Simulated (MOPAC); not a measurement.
**Energy and gradient calculation of C$_{3}$H$_{9}$AsSi**

C$_{3}$H$_{9}$AsSi, SMILES [AsH2][SiH]1CCC1, computed with PM7, closed shell, dispersion built in (MOPAC 23.2.5).

The geometry comes from this level: GFN2-xTB.

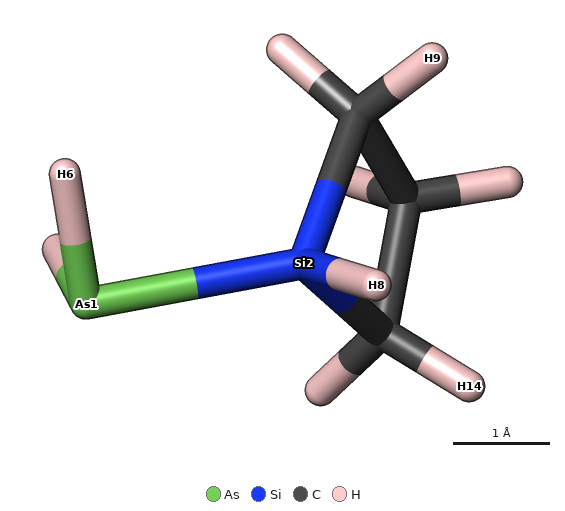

The input geometry (stick view, seen at a tilt; atoms are numbered from 1 in the order of the input). Bond lengths as drawn: As–H 1.50 Å, As–Si 2.34 Å, C–C 1.54 Å, C–H 1.09 Å, C–Si 1.92 Å and H–Si 1.48 Å.

### Input file (job.mop)
```
PM7 1SCF DISP GRADIENTS BONDS AUX(PRECISION=9) THREADS=1
C3H9AsSi, PM7

As -2.739850 1 0.509850 1 0.482920 1
Si -0.555000 1 -0.197980 1 0.926490 1
C 0.916150 1 0.825630 1 0.231600 1
C 1.259170 1 -0.290740 1 -0.773140 1
C 0.224940 1 -1.363050 1 -0.384290 1
H -2.453960 1 1.864640 1 1.061520 1
H -2.347260 1 1.024960 1 -0.870660 1
H -0.375410 1 -0.639890 1 2.324900 1
H 1.728240 1 1.026860 1 0.926450 1
H 0.661420 1 1.769250 1 -0.249330 1
H 2.282820 1 -0.645590 1 -0.659550 1
H 1.131770 1 0.039520 1 -1.803710 1
H -0.419600 1 -1.654500 1 -1.213330 1
H 0.686560 1 -2.268960 1 0.000140 1
```

Hardware: 1 thread of Arm Neoverse N1, 54 GiB of memory available, shared host.

Launched with:
```bash
mopac job.mop
```

### Output
```
MOPAC v23.2.5
PM7 CALCULATION RESULTS

 *  PM7        - The PM7 Hamiltonian to be used
 *  1SCF       - DO 1 SCF AND THEN STOP
 *  THREADS=1  - MULTI-THREADING NOT USED
 *  AUX        - OUTPUT AUXILIARY INFORMATION
 *  GRADIENTS  - ALL GRADIENTS TO BE PRINTED
 *  DISP       - PRINT DISPERSION AND HYDROGEN BOND ENERGIES
 *  BONDS      - FINAL BOND-ORDER MATRIX TO BE PRINTED
PM7 1SCF DISP GRADIENTS BONDS AUX(PRECISION=9) THREADS=1
 C3H9AsSi, PM7

   ATOM   CHEMICAL          X               Y               Z
  NUMBER   SYMBOL      (ANGSTROMS)     (ANGSTROMS)     (ANGSTROMS)

     1      As         -2.73985000  *   0.50985000  *   0.48292000  *
     2      Si         -0.55500000  *  -0.19798000  *   0.92649000  *
     3       C          0.91615000  *   0.82563000  *   0.23160000  *
     4       C          1.25917000  *  -0.29074000  *  -0.77314000  *
     5       C          0.22494000  *  -1.36305000  *  -0.38429000  *
     6       H         -2.45396000  *   1.86464000  *   1.06152000  *
     7       H         -2.34726000  *   1.02496000  *  -0.87066000  *
     8       H         -0.37541000  *  -0.63989000  *   2.32490000  *
     9       H          1.72824000  *   1.02686000  *   0.92645000  *
    10       H          0.66142000  *   1.76925000  *  -0.24933000  *
    11       H          2.28282000  *  -0.64559000  *  -0.65955000  *
    12       H          1.13177000  *   0.03952000  *  -1.80371000  *
    13       H         -0.41960000  *  -1.65450000  *  -1.21333000  *
    14       H          0.68656000  *  -2.26896000  *   0.00014000  *

          CARTESIAN COORDINATES

    NO.       ATOM           X           Y           Z

     1        As         -2.7399      0.5099      0.4829
     2        Si         -0.5550     -0.1980      0.9265
     3         C          0.9162      0.8256      0.2316
     4         C          1.2592     -0.2907     -0.7731
     5         C          0.2249     -1.3631     -0.3843
     6         H         -2.4540      1.8646      1.0615
     7         H         -2.3473      1.0250     -0.8707
     8         H         -0.3754     -0.6399      2.3249
     9         H          1.7282      1.0269      0.9264
    10         H          0.6614      1.7692     -0.2493
    11         H          2.2828     -0.6456     -0.6596
    12         H          1.1318      0.0395     -1.8037
    13         H         -0.4196     -1.6545     -1.2133
    14         H          0.6866     -2.2690      0.0001

           Empirical Formula: C3 H9 As Si  =    14 atoms

      MOLECULAR POINT GROUP   :   C1

      RHF CALCULATION, NO. OF DOUBLY OCCUPIED LEVELS = 15

 -------------------------------------------------------------------------------
 PM7 1SCF DISP GRADIENTS BONDS AUX(PRECISION=9) THREADS=1
 C3H9AsSi, PM7

     1SCF WAS SPECIFIED, SO BFGS WAS NOT USED
     SCF FIELD WAS ACHIEVED

                              PM7 CALCULATION

          FINAL HEAT OF FORMATION =        -31.73212 KCAL/MOL =    -132.76719 KJ/MOL

          TOTAL ENERGY            =     -16623.52335 KCAL/MOL = ELECTRONIC ENERGY + CORE-CORE REPULSION
          ENERGY OF ATOMS         =      16592.23776 KCAL/MOL
                              SUM =        -31.28559 KCAL/MOL
          DISPERSION ENERGY       =         -0.44653 KCAL/MOL
                              SUM =        -31.73212 KCAL/MOL = FINAL HEAT OF FORMATION

          TOTAL ENERGY            =       -720.86420 EV
          ELECTRONIC ENERGY       =      -2836.89572 EV
          CORE-CORE REPULSION     =       2116.03153 EV
          COSMO AREA              =        147.77 SQUARE ANGSTROMS
          COSMO VOLUME            =        146.76 CUBIC ANGSTROMS

          GRADIENT NORM           =         50.01560          =       13.36723 PER ATOM
          IONIZATION POTENTIAL    =          9.482992 EV
          HOMO LUMO ENERGIES (EV) =         -9.483 -1.394
          NO. OF FILLED LEVELS    =         15
          MOLECULAR WEIGHT        =        148.1112         POINT GROUP:  C1

          MOLECULAR DIMENSIONS (Angstroms)

            Atom       Atom       Distance
            H    11    H     6     5.63031
            H     7    H     8     3.85263
            H    13    H     9     3.65825

          SCF CALCULATIONS        =          1

          WALL-CLOCK TIME         =      0.016 SECONDS
          COMPUTATION TIME        =      0.021 SECONDS

          LARGEST ATOMIC GRADIENTS

          Atom     Label                     Cartesian Gradients           Cartesian Coordinates       |Gradient|
                                           X          Y          Z        X          Y          Z

             6       H                   7.160    -14.871    -12.509   -2.45396    1.86464    1.06152     20.710
             7       H                   4.101     -0.824     19.753   -2.34726    1.02496   -0.87066     20.191
             2      Si                 -13.322      7.408      7.452   -0.55500   -0.19798    0.92649     16.968
             1      As                 -11.609      9.381     -7.465   -2.73985    0.50985    0.48292     16.689
             3       C                   9.704      1.648     -8.242    0.91615    0.82563    0.23160     12.838
             5       C                   8.925     -1.943     -8.288    0.22494   -1.36305   -0.38429     12.334
            12       H                  -3.439     -2.046     11.138    1.13177    0.03952   -1.80371     11.835
            11       H                 -10.245      2.549      2.630    2.28282   -0.64559   -0.65955     10.880
            14       H                  -1.400      8.943     -5.494    0.68656   -2.26896    0.00014     10.588
             9       H                  -4.798     -2.585     -8.138    1.72824    1.02686    0.92645      9.794

       FINAL  POINT  AND  DERIVATIVES

   PARAMETER     ATOM    TYPE            VALUE        GRADIENT
      1          1 As    CARTESIAN X    -2.739850    -11.609473  KCAL/ANGSTROM
      2          1 As    CARTESIAN Y     0.509850      9.381280  KCAL/ANGSTROM
      3          1 As    CARTESIAN Z     0.482920     -7.464855  KCAL/ANGSTROM
      4          2 Si    CARTESIAN X    -0.555000    -13.322232  KCAL/ANGSTROM
      5          2 Si    CARTESIAN Y    -0.197980      7.408168  KCAL/ANGSTROM
      6          2 Si    CARTESIAN Z     0.926490      7.452450  KCAL/ANGSTROM
      7          3  C    CARTESIAN X     0.916150      9.703694  KCAL/ANGSTROM
      8          3  C    CARTESIAN Y     0.825630      1.648000  KCAL/ANGSTROM
      9          3  C    CARTESIAN Z     0.231600     -8.241627  KCAL/ANGSTROM
     10          4  C    CARTESIAN X     1.259170      6.900052  KCAL/ANGSTROM
     11          4  C    CARTESIAN Y    -0.290740     -1.229942  KCAL/ANGSTROM
     12          4  C    CARTESIAN Z    -0.773140     -6.287565  KCAL/ANGSTROM
     13          5  C    CARTESIAN X     0.224940      8.924868  KCAL/ANGSTROM
     14          5  C    CARTESIAN Y    -1.363050     -1.942502  KCAL/ANGSTROM
     15          5  C    CARTESIAN Z    -0.384290     -8.288085  KCAL/ANGSTROM
     16          6  H    CARTESIAN X    -2.453960      7.159899  KCAL/ANGSTROM
     17          6  H    CARTESIAN Y     1.864640    -14.871327  KCAL/ANGSTROM
     18          6  H    CARTESIAN Z     1.061520    -12.509439  KCAL/ANGSTROM
     19          7  H    CARTESIAN X    -2.347260      4.100690  KCAL/ANGSTROM
     20          7  H    CARTESIAN Y     1.024960     -0.823825  KCAL/ANGSTROM
     21          7  H    CARTESIAN Z    -0.870660     19.753085  KCAL/ANGSTROM
     22          8  H    CARTESIAN X    -0.375410     -0.335019  KCAL/ANGSTROM
     23          8  H    CARTESIAN Y    -0.639890     -2.548395  KCAL/ANGSTROM
     24          8  H    CARTESIAN Z     2.324900      9.221839  KCAL/ANGSTROM
     25          9  H    CARTESIAN X     1.728240     -4.798184  KCAL/ANGSTROM
     26          9  H    CARTESIAN Y     1.026860     -2.584939  KCAL/ANGSTROM
     27          9  H    CARTESIAN Z     0.926450     -8.137719  KCAL/ANGSTROM
     28         10  H    CARTESIAN X     0.661420      2.489932  KCAL/ANGSTROM
     29         10  H    CARTESIAN Y     1.769250     -7.499018  KCAL/ANGSTROM
     30         10  H    CARTESIAN Z    -0.249330      1.455406  KCAL/ANGSTROM
     31         11  H    CARTESIAN X     2.282820    -10.245150  KCAL/ANGSTROM
     32         11  H    CARTESIAN Y    -0.645590      2.548726  KCAL/ANGSTROM
     33         11  H    CARTESIAN Z    -0.659550      2.630416  KCAL/ANGSTROM
     34         12  H    CARTESIAN X     1.131770     -3.439179  KCAL/ANGSTROM
     35         12  H    CARTESIAN Y     0.039520     -2.045521  KCAL/ANGSTROM
     36         12  H    CARTESIAN Z    -1.803710     11.137749  KCAL/ANGSTROM
     37         13  H    CARTESIAN X    -0.419600      5.869645  KCAL/ANGSTROM
     38         13  H    CARTESIAN Y    -1.654500      3.616751  KCAL/ANGSTROM
     39         13  H    CARTESIAN Z    -1.213330      4.772001  KCAL/ANGSTROM
     40         14  H    CARTESIAN X     0.686560     -1.399543  KCAL/ANGSTROM
     41         14  H    CARTESIAN Y    -2.268960      8.942543  KCAL/ANGSTROM
     42         14  H    CARTESIAN Z     0.000140     -5.493658  KCAL/ANGSTROM

   ATOM   CHEMICAL          X               Y               Z
  NUMBER   SYMBOL      (ANGSTROMS)     (ANGSTROMS)     (ANGSTROMS)

     1      As         -2.73985000  *   0.50985000  *   0.48292000  *
     2      Si         -0.55500000  *  -0.19798000  *   0.92649000  *
     3       C          0.91615000  *   0.82563000  *   0.23160000  *
     4       C          1.25917000  *  -0.29074000  *  -0.77314000  *
     5       C          0.22494000  *  -1.36305000  *  -0.38429000  *
     6       H         -2.45396000  *   1.86464000  *   1.06152000  *
     7       H         -2.34726000  *   1.02496000  *  -0.87066000  *
     8       H         -0.37541000  *  -0.63989000  *   2.32490000  *
     9       H          1.72824000  *   1.02686000  *   0.92645000  *
    10       H          0.66142000  *   1.76925000  *  -0.24933000  *
    11       H          2.28282000  *  -0.64559000  *  -0.65955000  *
    12       H          1.13177000  *   0.03952000  *  -1.80371000  *
    13       H         -0.41960000  *  -1.65450000  *  -1.21333000  *
    14       H          0.68656000  *  -2.26896000  *   0.00014000  *

                             CARTESIAN COORDINATES

   1   As       -2.739850000     0.509850000     0.482920000
   2   Si       -0.555000000    -0.197980000     0.926490000
   3    C        0.916150000     0.825630000     0.231600000
   4    C        1.259170000    -0.290740000    -0.773140000
   5    C        0.224940000    -1.363050000    -0.384290000
   6    H       -2.453960000     1.864640000     1.061520000
   7    H       -2.347260000     1.024960000    -0.870660000
   8    H       -0.375410000    -0.639890000     2.324900000
   9    H        1.728240000     1.026860000     0.926450000
  10    H        0.661420000     1.769250000    -0.249330000
  11    H        2.282820000    -0.645590000    -0.659550000
  12    H        1.131770000     0.039520000    -1.803710000
  13    H       -0.419600000    -1.654500000    -1.213330000
  14    H        0.686560000    -2.268960000     0.000140000

           Empirical Formula: C3 H9 As Si  =    14 atoms

      MOLECULAR POINT GROUP   :   C1

                  EIGENVALUES
 -29.41516 -23.30141 -20.39324 -18.81267 -16.36602 -15.69586 -14.60925 -13.76101
 -13.34906 -12.66528 -12.07124 -11.40865 -10.83596 -10.48387  -9.48299  -1.39362
  -1.24794  -1.10747  -1.08952  -1.04368   0.70928   0.98486   2.30919   3.75355
   3.95300   4.19949   4.83707   5.43730   5.93455   6.29709   6.48858   6.71661
   6.75355   7.58333  21.53922  21.98097  22.29045  22.48952  22.85260

              NET ATOMIC CHARGES AND DIPOLE CONTRIBUTIONS

  ATOM NO.   TYPE          CHARGE      No. of ELECS.   s-Pop       p-Pop       d-Pop
    1         As          -0.153542        5.1535     1.65478     3.28704     0.21171
    2         Si           0.037105        3.9629     0.81631     2.95208     0.19451
    3          C          -0.403263        4.4033     1.06147     3.34180
    4          C          -0.224258        4.2243     1.04151     3.18275
    5          C          -0.388963        4.3890     1.06097     3.32799
    6          H           0.090351        0.9096     0.90965
    7          H           0.089262        0.9107     0.91074
    8          H           0.074304        0.9257     0.92570
    9          H           0.152973        0.8470     0.84703
   10          H           0.148898        0.8511     0.85110
   11          H           0.136324        0.8637     0.86368
   12          H           0.134505        0.8655     0.86550
   13          H           0.151520        0.8485     0.84848
   14          H           0.154785        0.8452     0.84522
 DIPOLE           X         Y         Z       TOTAL
 POINT-CHG.     0.339     0.601    -0.149     0.706
 HYBRID         0.287     0.240    -0.557     0.671
 SUM            0.626     0.841    -0.706     1.264

          ATOMIC ORBITAL ELECTRON POPULATIONS

     Atom    s        px        py        pz      x^2-y^2     xz        z^2       yz        xy
    1 As   1.65478   1.17939   1.10949   0.99816   0.05879   0.01828   0.05879   0.05853   0.01731
    2 Si   0.81631   0.97391   0.95558   1.02259   0.03972   0.03338   0.04586   0.03320   0.04234
    3  C   1.06147   1.15405   1.06653   1.12122
    4  C   1.04151   1.07999   1.02188   1.08088
    5  C   1.06097   1.11462   1.06966   1.14371
    6  H   0.90965
    7  H   0.91074
    8  H   0.92570
    9  H   0.84703
   10  H   0.85110
   11  H   0.86368
   12  H   0.86550
   13  H   0.84848
   14  H   0.84522

          BONDING CONTRIBUTION OF EACH M.O.

  2.0888  2.0382  2.0004  1.7947  1.9121  2.0208  2.0030  1.9640  1.9537  1.9346
  1.9068  1.6573  1.8510  1.9603  0.8836 -0.0390 -0.0209 -0.0144 -0.0051 -0.0154
 -1.9143 -1.9877 -1.8778 -1.9889 -2.0017 -1.9326 -1.9524 -1.9375 -1.9578 -1.9933
 -1.9428 -1.9225 -1.9220 -1.7830 -0.0622 -0.1307 -0.1490 -0.1952 -0.2233

            (VALENCIES)   BOND ORDERS

     1 As     (3.057)     2 Si 1.081     7  H 0.969     6  H 0.968     5  C 0.013     3  C 0.011

     2 Si     (4.214)     1 As 1.081     5  C 1.014     3  C 1.011     8  H 0.973     4  C 0.041     7  H 0.016
                          6  H 0.016    14  H 0.014    13  H 0.014    10  H 0.014     9  H 0.014

     3  C     (3.942)     2 Si 1.011     4  C 0.987    10  H 0.957     9  H 0.956     1 As 0.011     5  C 0.011

     4  C     (3.961)     3  C 0.987     5  C 0.987    12  H 0.973    11  H 0.973     2 Si 0.041

     5  C     (3.946)     2 Si 1.014     4  C 0.987    13  H 0.956    14  H 0.955     1 As 0.013     3  C 0.011

     6  H     (0.992)     1 As 0.968     2 Si 0.016

     7  H     (0.992)     1 As 0.969     2 Si 0.016

     8  H     (0.994)     2 Si 0.973

     9  H     (0.977)     3  C 0.956     2 Si 0.014

    10  H     (0.978)     3  C 0.957     2 Si 0.014

    11  H     (0.981)     4  C 0.973

    12  H     (0.982)     4  C 0.973

    13  H     (0.977)     5  C 0.956     2 Si 0.014

    14  H     (0.976)     5  C 0.955     2 Si 0.014

 *                    *
 * JOB ENDED NORMALLY *
 *                    *

 TOTAL JOB TIME:             0.03 SECONDS

 == MOPAC DONE ==
```

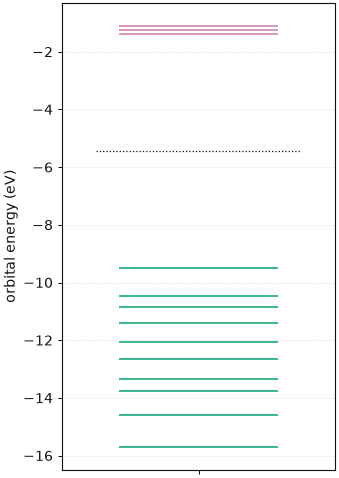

Orbital energies near the frontier; the dotted line parts filled from empty levels, and levels within 0.02 eV of each other stand side by side. Highest filled −9.48 eV, lowest empty −1.39 eV, 8.09 eV apart.

### Results in brief

```csv
quantity,value
outcome,converged
total energy,−26.491271 hartree
dispersion energy,−0.000712 hartree
heat of formation,−31.73 kcal/mol
basis functions,39
largest force,0.898 eV/Å
HOMO,−9.48 eV
LUMO,−1.39 eV
dipole moment,1.26 D
peak memory,0.078 GiB
```

### Notes

MOPAC's energies along a path are heats of formation.
